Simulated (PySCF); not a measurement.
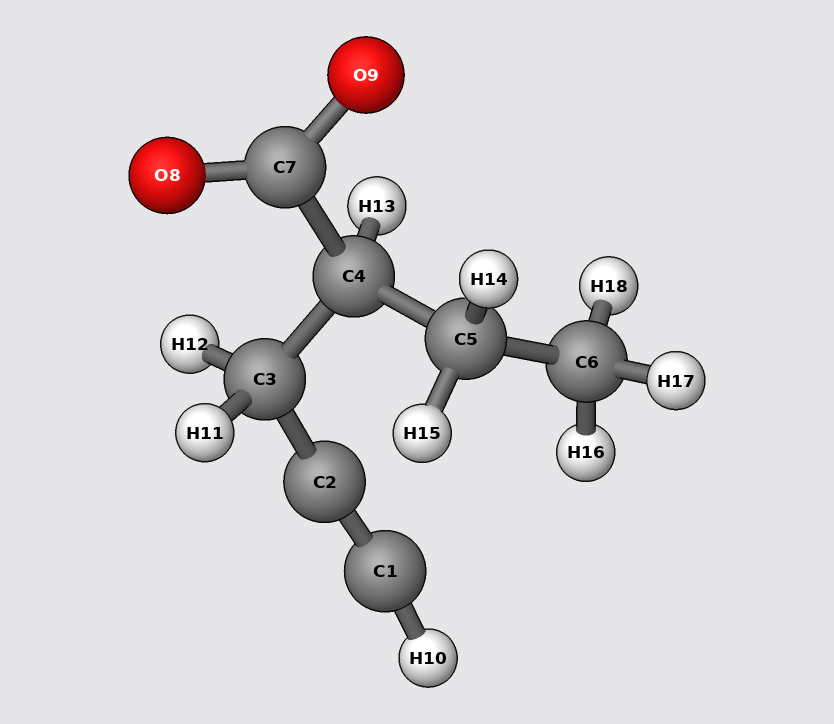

State: charge −1, singlet. Geometry: a frame of a GFN2-xTB molecular-dynamics simulation, not a minimum. Properties computed with GIAO PBE0/pcSseg-1 NMR shielding, non-relativistic, gas phase (PySCF 2.14.0). Principal shieldings σ11 ≤ σ22 ≤ σ33, span Ω = σ33 − σ11, skew κ = 3(σiso − σ22)/Ω.

### Which O atom has the most anisotropic shielding?

O8, with a span of 472 ppm.

Give the shielding tensors of the O atoms.

| atom | σ11 | σ22 | σ33 | σiso | Ω | κ |
| --- | --- | --- | --- | --- | --- | --- |
| O8 | −197.1 | −55.6 | 275.3 | 7.6 | 472.4 | 0.40 |
| O9 | −170.1 | 5.5 | 223.3 | 19.6 | 393.4 | 0.11 |

Shieldings and span in ppm.

The PBE0/pcSseg-1 NMR shielding run behind this (18 atoms in its input) took 80 s (wall time) on one thread (processor not recorded).
